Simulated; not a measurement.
# Al13Cu11: melt and quench

All numbers below are computed with an electronic-structure code (DFT PBE, scalar-relativistic, plane waves, PAW).

## (1) The system as given

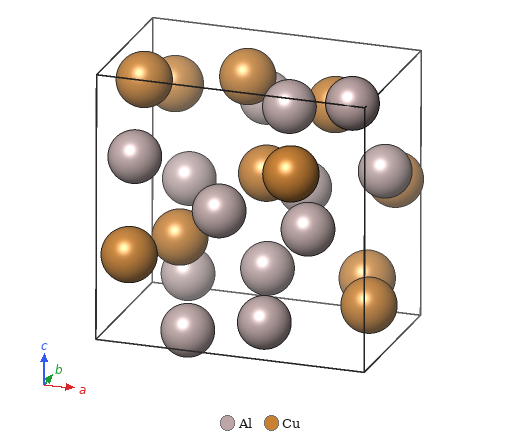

Start, viewed slightly off an axis; aluminium light grey, copper orange. Each atom of the cell is drawn once.

It is the last frame of an earlier stage of the same melt, run at 1640 K.

Coordinates:

```xyz
24
Lattice="7.1452 0.0272 -0.2796 0.0272 7.0459 0.0417 -0.2796 0.0417 7.0314" Properties=species:S:1:pos:R:3 pbc="T T T"
Al    1.1640    5.2266    0.5975
Al    3.6831    3.1282    1.3950
Al    2.8134    6.4374    5.1856
Al    4.0765    5.6680    3.0531
Al    0.4256    1.2059    4.5064
Al    4.2265    2.4295    5.9089
Al    2.0523    1.0407    0.0438
Al    6.5703    3.7672    4.0985
Al    5.0037    1.6775    2.8580
Al    1.1036    5.1776    3.1419
Al    2.6753    1.4328    3.2002
Al    6.2573    0.6138    6.5484
Al    4.2061    0.3770    0.5774
Cu    6.3510    6.2744    3.3357
Cu    2.6952    4.4108    6.1618
Cu    0.5010    5.8178    5.4894
Cu    0.5482    0.3776    2.0765
Cu    3.5133    3.3490    3.8742
Cu    4.7689    0.2739    4.6107
Cu    0.2720    2.8069    6.2157
Cu    6.4861    2.7681    0.7259
Cu    4.9874    4.7229    5.5416
Cu    1.3403    3.0533    2.0475
Cu    5.8691    5.4844    0.8229
```

## (2) A single point on the frame at 1640 K

The electrons keep the Fermi-Dirac width of that temperature.

Input file input.yaml:

```yaml
crystal:
  lattice:
    - [7.145228, 0.02721, -0.279591]
    - [0.02721, 7.045923, 0.041672]
    - [-0.279591, 0.041672, 7.031383]
  atoms:
    - { symbol: Al, position: [0.163491605, 0.7406496375, 0.0870814744] }
    - { symbol: Al, position: [0.5222580131, 0.4406817945, 0.2165546792] }
    - { symbol: Al, position: [0.4195935728, 0.9075849956, 0.7488002882] }
    - { symbol: Al, position: [0.5851945844, 0.7994923618, 0.4527427473] }
    - { symbol: Al, position: [0.0841051422, 0.1670251589, 0.6432507386] }
    - { symbol: Al, position: [0.6240077654, 0.3372909162, 0.8631723118] }
    - { symbol: Al, position: [0.2873240865, 0.1464939993, 0.0167889872] }
    - { symbol: Al, position: [0.9416794172, 0.527372906, 0.6172029464] }
    - { symbol: Al, position: [0.7163707937, 0.2327447043, 0.4335747564] }
    - { symbol: Al, position: [0.1692407531, 0.7315243034, 0.449228574] }
    - { symbol: Al, position: [0.3920266932, 0.1990545387, 0.4695365994] }
    - { symbol: Al, position: [0.9132768678, 0.0778692422, 0.9671689901] }
    - { symbol: Al, position: [0.5925897344, 0.0505962438, 0.1053859211] }
    - { symbol: Cu, position: [0.9052475391, 0.8840180719, 0.5051511083] }
    - { symbol: Cu, position: [0.4096345948, 0.6191749278, 0.8889496085] }
    - { symbol: Cu, position: [0.097502035, 0.8207138281, 0.7797128927] }
    - { symbol: Cu, position: [0.0882018945, 0.0514797905, 0.2985234288] }
    - { symbol: Cu, position: [0.5121594278, 0.4699671105, 0.5685649016] }
    - { symbol: Cu, position: [0.6940290995, 0.0321572895, 0.683135608] }
    - { symbol: Cu, position: [0.0711764307, 0.3928707964, 0.8844945167] }
    - { symbol: Cu, position: [0.9116397562, 0.3885311301, 0.1371789789] }
    - { symbol: Cu, position: [0.727297332, 0.6626884604, 0.813119849] }
    - { symbol: Cu, position: [0.1975347843, 0.430826588, 0.2964967861] }
    - { symbol: Cu, position: [0.8241280491, 0.7743438742, 0.14521877] }
basis:
  ecutwfc: 420
kpoints:
  mp_grid: { grid: [3, 3, 3] }
hamiltonian:
  xc: pbe
scf:
  occupations: { method: fermi_dirac, width: 0.1413 }
output:
  forces: true
  stress: true
  eigenvalues: true
  populations: true
  write_density: true
  write_potential: true
  elf: true
  volumetric_format: npy
```

Launch:

```sh
$ dft run input.yaml --threads 2 --pin off --max-ram 5120MiB --backend cpu --events-out ev --progress --plain --runs-dir out
```

What time and memory should one allow on 2 threads of Intel Xeon 6975P-C (Granite Rapids), shared host?

About 37 s, with a peak of 1.2 GiB.
